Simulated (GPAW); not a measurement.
**Property calculation of CH$_{3}$BO**

The run: property calculation of CH$_{3}$BO, SMILES B1CO1. Method and program: B3LYP-D3/real-space grid, RKS, scalar-relativistic datasets (GPAW 26.7.0).

The geometry comes from this level: GFN2-xTB.

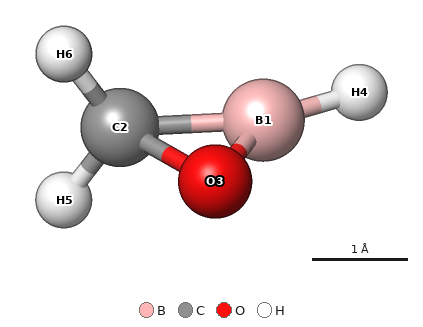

Fig. 1: The input geometry (ball-and-stick view, seen at a tilt; atoms are numbered from 1 in the order of the input). Bond lengths as drawn: B–C 1.51 Å, B–H 1.15 Å, B–O 1.31 Å, C–H 1.08 Å and C–O 1.46 Å.

### Input (calc.py)
```python
import numpy as np
from ase import Atoms
from ase.units import Debye
from gpaw import GPAW

# Atomic positions
system = Atoms(['B', 'C', 'O', 'H', 'H', 'H'],
    positions=[[ -0.682570,  -0.407440,  -0.389400],
               [  0.560170,   0.141800,   0.278330],
               [ -0.648100,   0.874510,  -0.100850],
               [ -1.369620,  -1.199510,  -0.861910],
               [  1.430620,   0.468970,  -0.276770],
               [  0.709490,   0.121670,   1.350610]])
system.center(vacuum=4.5)

# Ground state
calculator = GPAW(mode='fd', h=0.2, xc='B3LYP-D3', maxiter=71, txt='-')
system.calc = calculator

energy = system.get_potential_energy()
print(f'Energy: {energy:.5f} eV')
forces = system.get_forces()
print('Forces (eV/Ang)')
for symbol, f in zip(system.symbols, forces):
    print(f'{symbol:2} {f[0]:9.4f} {f[1]:9.4f} {f[2]:9.4f}')
dipole = system.get_dipole_moment() / Debye
print(f'Dipole = {np.linalg.norm(dipole):.3f} D')
homo, lumo = calculator.get_homo_lumo()
print(f'HOMO: {homo:.3f} eV')
print(f'LUMO                    {lumo:.3f} eV')
print(f'Gap                     {lumo - homo:.3f} eV')
```

Launch command:
```bash
python calc.py
```

### What the program printed
```
__  _  _
 | _ |_)|_||  |
 |__||  | ||/\| - 26.7.0

units:  Angstrom and eV
cores:  1
OpenMP: False

Versions:
  Python: 3.12.14
  ASE:    3.29.0
  Numpy:  2.5.5
  Scipy:  1.18.1
  Libxc:  7.0.0

        _gpaw.cpython-312-aarch64-linux-gnu.so

Input parameters:
  mode=FD(),
  h=0.2,
  maxiter=71,
  xc=XC(name='B3LYP-D3')
Traceback (most recent call last):
ValueError: not enough values to unpack (expected 2, got 1)

During handling of the above exception, another exception occurred:

NameError: Unknown functional: B3LYP-D3.
```

### What the run reported

| quantity | value |
| --- | --- |
| outcome | refused by the program |
| hardware | 1 thread of Arm Neoverse V2, 24 GiB of memory available, shared host |

### Diagnosis

Some settings of this run were drawn to be unusual or wrong (xc set to B3LYP-D3 (from LDA (PW92))). The program refused the input.

The GPAW run behind this (6 atoms in its input) lasted 0.52 s of wall time on one thread of Arm Neoverse V2. The machine was shared with other jobs.
